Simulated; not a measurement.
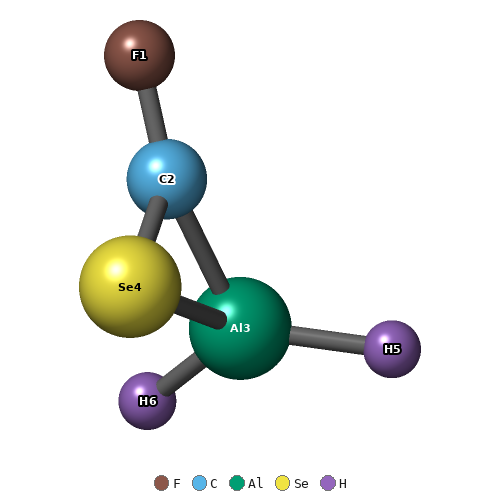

The system is CH₂AlFSe (SMILES F[C]([AlH2])=[Se]) with the probe H2O; the picture shows it without the atoms that are moved over the map. 
- The probe is moved over a plane parallel to the molecule's main plane, 3.92 Å above it.
- First axis: x of the probe's H atom. Second axis: y of the probe's H atom.
- Nothing is relaxed (molecule and probe rigid, the probe upright with H nearest the plane).
- The scan uses a 21 × 17 grid.
- All energies are given in kJ/mol relative to molecule and probe far apart, each relaxed in its own basis (no counterpoise correction).
- Computed with an electronic-structure code, RKS PBE-D4/def2-SVP.

Range: x of the probe's H atom from −3.70 to 3.70 Å; y of the probe's H atom from −2.96 to 2.96 Å.

### What landscape does the calculation give?

The lowest grid point is at x of the probe's H atom = 1.85 Å, y of the probe's H atom = 1.11 Å, −7.3 kJ/mol from molecule and probe far apart, each relaxed in its own basis (no counterpoise correction). No other kind of well shows on this grid. The highest grid point, x of the probe's H atom = −3.70 Å, y of the probe's H atom = 2.96 Å, lies 7.3 kJ/mol above the lowest. Near the minimum the well is nearly round, with a curvature of about 0.034 eV/Å².

```
y of the probe's H atom ↓, x of the probe's H atom →  −3.33  −2.59  −1.85  −1.11  −0.37  0.37  1.11  1.85  2.59  3.33
                                                2.59   −0.1   −0.3   −0.6   −1.2   −2.0  −3.0  −4.1  −4.6  −4.1  −2.9
                                                1.85   −0.1   −0.4   −0.9   −1.7   −2.8  −4.2  −5.8  −6.5  −5.8  −4.1
                                                1.11   −0.2   −0.5   −1.1   −2.0   −3.2  −4.8  −6.5  −7.3  −6.5  −4.5
                                                0.37   −0.2   −0.5   −1.1   −2.1   −3.3  −4.6  −5.9  −6.5  −5.7  −4.0
                                               −0.37   −0.2   −0.5   −1.1   −2.0   −3.1  −4.1  −4.6  −4.7  −4.0  −2.8
                                               −1.11   −0.1   −0.5   −1.1   −1.9   −2.8  −3.4  −3.4  −3.1  −2.4  −1.5
                                               −1.85   −0.1   −0.4   −0.9   −1.6   −2.2  −2.5  −2.3  −1.9  −1.3  −0.7
                                               −2.59   −0.1   −0.3   −0.7   −1.1   −1.5  −1.5  −1.3  −1.0  −0.6  −0.3
```

The table holds every second grid line.

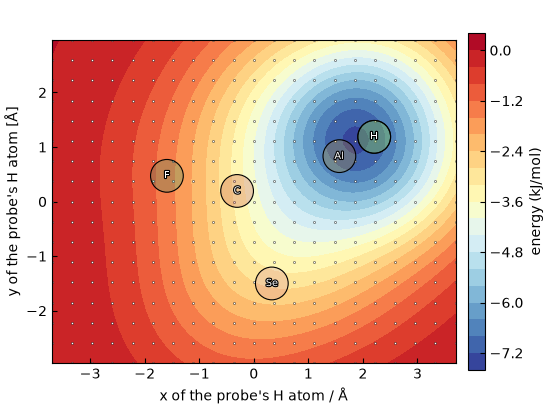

Drawn: filled contours, dots at the grid points, labelled circles for the molecule's atoms, projected on the plane. Between grid points the surface is interpolated.

Each point was launched as `dft run input.yaml --threads 1 --pin off --max-ram 2560MiB --backend cpu --events-out ev --progress --plain --runs-dir out`. The whole map (357 points run) took 38 min on 1 thread of Arm Neoverse N1 (shared host).
